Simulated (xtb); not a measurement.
# GaHSF2 (SMILES [F][Ga]([F])[SH]) at GFN1-xTB

What is the vertical ionisation energy of GaHSF2 at GFN1-xTB? 

The calculation is run with xtb 6.7.1.

2 further runs of the same task are left out: 2 set aside as unsound or not needed.

## (1) The structure to begin with

The species is GaHSF2 (5 atoms), meant as a singlet with charge 0. As SMILES, `[F][Ga]([F])[SH]`. The shape is that of a PBE0-D4/def2-TZVP optimisation.

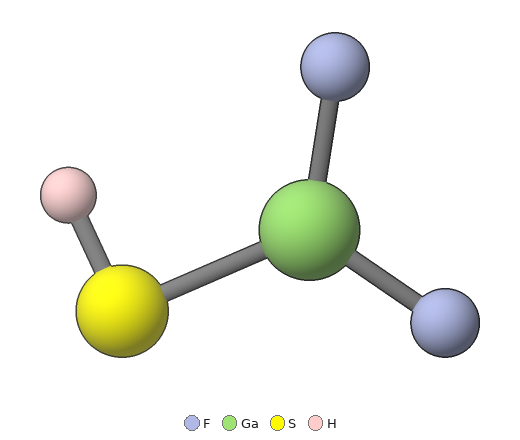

Viewed from a chosen angle; fluorine light blue, gallium green, sulfur yellow, hydrogen pink.

## (2) Energy and forces at GFN1-xTB

The input, xcontrol:

```
$chrg 0
$spin 0
$end
```

The input, input.xyz:

```xyz
5

F     -0.326400    -1.486100     1.658600
Ga     0.142700    -0.389000     0.397700
F      1.855700    -0.271200     0.121400
S     -1.298500     0.749200    -0.745600
H     -0.323600     1.323500    -1.473600
```

Started as:

```sh
$ xtb input.xyz --json --input xcontrol --gfn 1 --grad > input.out
```

Log (excerpt; [...] marks lines left out):

```text
* xtb version 6.7.1
[...]
          :  # basis functions                  30          :
[...]
          :  # electrons                        24          :
[...]
          :  Hamiltonian                  GFN1-xTB          :
[...]
          :  net charge                          0          :
          :  unpaired electrons                  0          :
[...]
   *** convergence criteria satisfied after 9 iterations ***
[...]
         ::                     SUMMARY                     ::
         :::::::::::::::::::::::::::::::::::::::::::::::::::::
         :: total energy             -15.967603421451 Eh    ::
         :: gradient norm              0.024317082206 Eh/a0 ::
         :: HOMO-LUMO gap              5.197941590805 eV    ::
         ::.................................................::
         :: SCC energy               -15.996064884140 Eh    ::
         :: -> electrostatic           0.056264600716 Eh    ::
         :: repulsion energy           0.029595795068 Eh    ::
         :: dispersion energy         -0.001134332379 Eh    ::
         :: halogen bond corr.         0.000000000000 Eh    ::
         :: add. restraining           0.000000000000 Eh    ::
         :: total charge               0.000000000000 e     ::
         :::::::::::::::::::::::::::::::::::::::::::::::::::::
[...]
        12        2.0000           -0.4594431             -12.5021 (HOMO)
        13                         -0.2684223              -7.3041 (LUMO)
[...]
     #   Z sym  total        # sym  WBO       # sym  WBO       # sym  WBO
 ---------------------------------------------------------------------------
     1   9 F    1.153 --     2 Ga   1.006
     2  31 Ga   3.325 --     4 S    1.282     1 F    1.006     3 F    0.990
     3   9 F    1.139 --     2 Ga   0.990
     4  16 S    2.383 --     2 Ga   1.282     5 H    0.923
     5   1 H    0.975 --     4 S    0.923
 ---------------------------------------------------------------------------
[...]
          | TOTAL ENERGY              -15.967603421451 Eh   |
          | GRADIENT NORM               0.024317082206 Eh/α |
          | HOMO-LUMO GAP               5.197941590805 eV   |
           -------------------------------------------------
[...]
```

Standard error:

```text
normal termination of xtb
```

Run time: 0.021 s. Hardware: 1 thread of AMD EPYC 9R45 (Zen 5), shared host.

## (3) The doublet cation: energy and one-electron properties at GFN1-xTB

The input, .CHRG:

```
1
```

The input, .UHF:

```
1
```

The input, in.coord:

```
$coord angs
    -0.3264000    -1.4861000     1.6586000  F
     0.1427000    -0.3890000     0.3977000  Ga
     1.8557000    -0.2712000     0.1214000  F
    -1.2985000     0.7492000    -0.7456000  S
    -0.3236000     1.3235000    -1.4736000  H
$end
```

Started as:

```sh
$ xtb --vfukui --gfn 1 --pop -- in.coord | tee in.out
```

Log:

```text
* xtb version 6.7.1
   ID    Z sym.   atoms
    1    9 F      1, 3
    2   31 Ga     2
    3   16 S      4
    4    1 H      5

           -------------------------------------------------
          |                Calculation Setup                |
           -------------------------------------------------

          program call               : xtb --vfukui --gfn 1 --pop -- in.coord
          coordinate file            : in.coord
          omp threads                :                     1

           -------------------------------------------------
          |                 G F N 1 - x T B                 |
           -------------------------------------------------

      * Hamiltonian:
        H0-scaling (s, p, d)           1.850000    2.250000    2.000000
        zeta-weighting                 0.000000
      * Dispersion:
        s8                             2.400000
        a1                             0.630000
        a2                             5.000000
        s9                             0.000000
      * Repulsion:
        kExp                           1.500000
        rExp                           1.000000
      * Coulomb:
        alpha                          2.000000
        third order                    atomic
        anisotropic                    false
      * Halogen bond correction:
        rad-scale                      1.300000
        damping                        0.440000

          ...................................................
          :                      SETUP                      :
          :.................................................:
          :  # basis functions                  30          :
          :  # atomic orbitals                  28          :
          :  # shells                           12          :
          :  # electrons                        23          :
          :  # halogen bonds                     0          :
          :  max. iterations                   250          :
          :  Hamiltonian                  GFN1-xTB          :
          :  restarted?                      false          :
          :  GBSA solvation                  false          :
          :  PC potential                    false          :
          :  electronic temp.          300.0000000     K    :
          :  accuracy                    1.0000000          :
          :  -> integral cutoff          0.2500000E+02      :
          :  -> integral neglect         0.1000000E-07      :
          :  -> SCF convergence          0.1000000E-05 Eh   :
          :  -> wf. convergence          0.2000000E-04 e    :
          :  Broyden damping             0.4000000          :
          :  net charge                          1          :
          :  unpaired electrons                  1          :
          ...................................................

 iter      E             dE          RMSdq      gap      omega  full diag
   1    -15.2949059 -0.152949E+02  0.531E+00    5.60       0.0  T
   2    -15.0505062  0.244400E+00  0.592E+00    4.35       1.0  T
   3    -15.2993199 -0.248814E+00  0.364E+00    5.16       1.0  T
   4    -15.3765244 -0.772045E-01  0.157E+00    5.92       1.0  T
   5    -15.3135658  0.629586E-01  0.255E+00    5.66       1.0  T
   6    -15.3579292 -0.443634E-01  0.181E+00    5.59       1.0  T
   7    -15.3239499  0.339793E-01  0.255E+00    5.66       1.0  T
   8    -15.3920600 -0.681101E-01  0.523E-01    5.69       1.0  T
   9    -15.3952407 -0.318072E-02  0.481E-02    5.71       1.0  T
  10    -15.3946804  0.560339E-03  0.229E-01    5.71       1.0  T
  11    -15.3952655 -0.585153E-03  0.209E-02    5.71       2.1  T
  12    -15.3952442  0.213417E-04  0.480E-02    5.71       1.0  T
  13    -15.3952633 -0.190865E-04  0.251E-02    5.71       1.8  T
  14    -15.3952702 -0.688166E-05  0.500E-03    5.71       8.9  T
  15    -15.3952704 -0.276484E-06  0.704E-04    5.71      63.5  T
  16    -15.3952705 -0.399149E-08  0.342E-04    5.71     130.7  T
  17    -15.3952705 -0.131681E-08  0.192E-05    5.71    2330.5  T
  18    -15.3952705 -0.409983E-11  0.278E-06    5.71   16080.8  T

   *** convergence criteria satisfied after 18 iterations ***

         #    Occupation            Energy/Eh            Energy/eV
      -------------------------------------------------------------
         1        2.0000           -1.1877368             -32.3200
       ...           ...                  ...                  ...
         6        2.0000           -0.7648565             -20.8128
         7        2.0000           -0.7589929             -20.6532
         8        2.0000           -0.7545302             -20.5318
         9        2.0000           -0.7484782             -20.3671
        10        1.9851           -0.7426518             -20.2086
        11        1.5226           -0.7387546             -20.1025
        12        1.4923           -0.7386395             -20.0994 (HOMO)
        13                         -0.5287029             -14.3867 (LUMO)
        14                         -0.4509328             -12.2705
        15                         -0.3968571             -10.7990
        16                         -0.3745035             -10.1908
        17                         -0.3663776              -9.9696
       ...                                ...                  ...
        28                          0.4098007              11.1512
      -------------------------------------------------------------
                  HL-Gap            0.2099366 Eh            5.7127 eV
             Fermi-level           -0.6861700 Eh          -18.6716 eV

 SCC (total)                   0 d,  0 h,  0 min,  0.004 sec
 SCC setup                      ...        0 min,  0.000 sec (  1.414%)
 Dispersion                     ...        0 min,  0.000 sec (  0.657%)
 classical contributions        ...        0 min,  0.000 sec (  0.248%)
 integral evaluation            ...        0 min,  0.001 sec ( 21.366%)
 iterations                     ...        0 min,  0.002 sec ( 45.274%)
 molecular gradient             ...        0 min,  0.001 sec ( 29.313%)
 printout                       ...        0 min,  0.000 sec (  1.501%)

         :::::::::::::::::::::::::::::::::::::::::::::::::::::
         ::                     SUMMARY                     ::
         :::::::::::::::::::::::::::::::::::::::::::::::::::::
         :: total energy             -15.366808991349 Eh    ::
         :: gradient norm              0.043423881383 Eh/a0 ::
         :: HOMO-LUMO gap              5.712665448355 eV    ::
         ::.................................................::
         :: SCC energy               -15.395270454038 Eh    ::
         :: -> electrostatic           0.149046760084 Eh    ::
         :: repulsion energy           0.029595795068 Eh    ::
         :: dispersion energy         -0.001134332379 Eh    ::
         :: halogen bond corr.         0.000000000000 Eh    ::
         :: add. restraining           0.000000000000 Eh    ::
         :: total charge               1.000000000002 e     ::
         :::::::::::::::::::::::::::::::::::::::::::::::::::::

Fukui index Calculation

Run single point for reduced species

 iter      E             dE          RMSdq      gap      omega  full diag
   1    -15.9737485 -0.159737E+02  0.288E+00    5.71       0.0  T
   2    -15.9828595 -0.911097E-02  0.152E+00    4.74       1.0  T
   3    -15.9938503 -0.109908E-01  0.102E+00    5.34       1.0  T
   4    -15.9959516 -0.210131E-02  0.230E-01    5.20       1.0  T
   5    -15.9960531 -0.101550E-03  0.880E-02    5.19       1.0  T
   6    -15.9960643 -0.111778E-04  0.316E-02    5.20       1.4  T
   7    -15.9960643 -0.328825E-07  0.109E-02    5.20       4.1  T
   8    -15.9960649 -0.533443E-06  0.163E-03    5.20      27.5  T
   9    -15.9960649 -0.132509E-07  0.113E-04    5.20     394.1  T
  10    -15.9960649 -0.532552E-10  0.469E-05    5.20     953.3  T
     SCC iter.                  ...        0 min,  0.001 sec
     gradient                   ...        0 min,  0.001 sec

Run single point for oxidized species

 iter      E             dE          RMSdq      gap      omega  full diag
   1    -14.4774831 -0.144775E+02  0.288E+00    0.00       0.0  T
   2    -13.9501551  0.527328E+00  0.735E+00    0.15       1.0  T
   3    -14.1585863 -0.208431E+00  0.522E+00    0.33       1.0  T
   4    -13.6243919  0.534194E+00  0.767E+00    0.12       1.0  T
   5    -14.2663349 -0.641943E+00  0.444E+00    0.02       1.0  T
   6    -14.2117471  0.545878E-01  0.467E+00    0.21       1.0  T
   7    -14.0917275  0.120020E+00  0.579E+00    0.06       1.0  T
   8    -14.5149597 -0.423232E+00  0.534E-01    0.01       1.0  T
   9    -14.3938144  0.121145E+00  0.313E+00    0.05       1.0  T
  10    -14.5010184 -0.107204E+00  0.115E+00    0.05       1.0  T
  11    -14.5128913 -0.118729E-01  0.661E-01    0.04       1.0  T
  12    -14.5103075  0.258384E-02  0.795E-01    0.01       1.0  T
  13    -14.5176078 -0.730028E-02  0.292E-01    0.02       1.0  T
  14    -14.5186723 -0.106451E-02  0.707E-02    0.02       1.0  T
  15    -14.5187295 -0.572239E-04  0.254E-02    0.02       1.8  T
  16    -14.5187366 -0.715028E-05  0.101E-02    0.02       4.4  T
  17    -14.5187380 -0.135880E-05  0.359E-04    0.02     124.5  T
  18    -14.5187380  0.133788E-08  0.497E-04    0.02      90.0  T
  19    -14.5187380 -0.271103E-08  0.195E-04    0.02     229.0  T
  20    -14.5187380 -0.475616E-09  0.499E-05    0.02     896.0  T
     SCC iter.                  ...        0 min,  0.002 sec
     gradient                   ...        0 min,  0.001 sec

Fukui functions:
     #        f(+)     f(-)     f(0)
     1F       0.177    0.208    0.192
     2Ga      0.257    0.235    0.246
     3F       0.167    0.201    0.184
     4S       0.281    0.232    0.256
     5H       0.117    0.125    0.121
           -------------------------------------------------
          |                Property Printout                |
           -------------------------------------------------

    * Orbital Energies and Occupations

         #    Occupation            Energy/Eh            Energy/eV
      -------------------------------------------------------------
         1        2.0000           -1.1877368             -32.3200
         2        2.0000           -1.0520246             -28.6270
         3        2.0000           -1.0445339             -28.4232
         4        2.0000           -0.8248646             -22.4457
         5        2.0000           -0.8162951             -22.2125
         6        2.0000           -0.7648565             -20.8128
         7        2.0000           -0.7589929             -20.6532
         8        2.0000           -0.7545302             -20.5318
         9        2.0000           -0.7484782             -20.3671
        10        1.9851           -0.7426518             -20.2086
        11        1.5226           -0.7387546             -20.1025
        12        1.4923           -0.7386395             -20.0994 (HOMO)
        13                         -0.5287029             -14.3867 (LUMO)
        14                         -0.4509328             -12.2705
        15                         -0.3968571             -10.7990
        16                         -0.3745035             -10.1908
        17                         -0.3663776              -9.9696
        18                         -0.3612818              -9.8310
        19                         -0.3449354              -9.3862
        20                         -0.3326194              -9.0510
        21                         -0.3247290              -8.8363
        22                         -0.2990024              -8.1363
        23                         -0.2719922              -7.4013
       ...                                ...                  ...
        28                          0.4098007              11.1512
      -------------------------------------------------------------
                  HL-Gap            0.2099366 Eh            5.7127 eV
             Fermi-level           -0.6861700 Eh          -18.6716 eV

  Mulliken/CM5 charges         n(s)   n(p)   n(d)
     1F    -0.15501 -0.16987   1.807  5.348  0.000
     2Ga    0.89895  0.93081   0.933  0.792  0.376
     3F    -0.17457 -0.18958   1.808  5.367  0.000
     4S     0.14408  0.07295   1.931  3.931 -0.006
     5H     0.28656  0.35569   0.713  0.000  0.000

Wiberg/Mayer (AO) data.
largest (>0.10) Wiberg bond orders for each atom

 ---------------------------------------------------------------------------
     #   Z sym  total        # sym  WBO       # sym  WBO       # sym  WBO
 ---------------------------------------------------------------------------
     1   9 F    1.201 --     2 Ga   1.002     3 F    0.122
     2  31 Ga   3.011 --     1 F    1.002     3 F    0.994     4 S    0.979
     3   9 F    1.183 --     2 Ga   0.994     1 F    0.122
     4  16 S    1.997 --     2 Ga   0.979     5 H    0.879
     5   1 H    0.919 --     4 S    0.879
 ---------------------------------------------------------------------------

Topologies differ in total number of bonds
Writing topology from bond orders to xtbtopo.mol

 dipole moment from electron density (au)
     X       Y       Z
  -0.7898   0.8336  -0.9076  total (Debye):    3.720

           -------------------------------------------------
          | TOTAL ENERGY              -15.366808991349 Eh   |
          | GRADIENT NORM               0.043423881383 Eh/α |
          | HOMO-LUMO GAP               5.712665448355 eV   |
           -------------------------------------------------

------------------------------------------------------------------------
------------------------------------------------------------------------
 total:
 * wall-time:     0 d,  0 h,  0 min,  0.016 sec
 *  cpu-time:     0 d,  0 h,  0 min,  0.016 sec
 * ratio c/w:     1.000 speedup
 SCF:
 * wall-time:     0 d,  0 h,  0 min,  0.004 sec
 *  cpu-time:     0 d,  0 h,  0 min,  0.004 sec
 * ratio c/w:     1.000 speedup
```

Standard error:

```text
normal termination of xtb
```

Wall time 0.034 s (1 thread of AMD EPYC 9R45 (Zen 5), shared host).

Atomic charges (e):

```
atom  Mulliken     CM5
  F1    -0.155  -0.170
 Ga2    +0.899  +0.931
  F3    -0.175  -0.190
  S4    +0.144  +0.073
  H5    +0.287  +0.356
```

## (4) Outcome

At GFN1-xTB:

| quantity | value |
| --- | --- |
| singlet GaHSF2: total energy | -15.96760 Eh |
| singlet GaHSF2: dipole moment | 2.98 D |
| singlet GaHSF2: HOMO energy | -12.50 eV |
| singlet GaHSF2: LUMO energy | -7.30 eV |
| singlet GaHSF2: HOMO–LUMO gap | 5.20 eV |
| singlet GaHSF2: dispersion energy | -2.98 kJ/mol |
| singlet GaHSF2: largest force on an atom | 0.672 eV/Å |
| doublet cation: total energy | -15.36681 Eh |
| doublet cation: HOMO energy (partly filled) | -20.10 eV |
| doublet cation: LUMO energy | -14.39 eV |
| doublet cation: dispersion energy | -2.98 kJ/mol |
| vertical ionisation energy (to the doublet cation) | 16.348 eV |

**Reading.** Removing an electron at fixed nuclei costs 16.35 eV (1577 kJ/mol). The largest force (singlet GaHSF2) is 0.67 eV/Å: the shape isn't a stationary point for this species at this level. xTB total energies overstate such differences by several eV unless an empirical shift is taken off; none is applied here. Mulliken charges (doublet cation) run from -0.17 on F3 to +0.90 on Ga2.
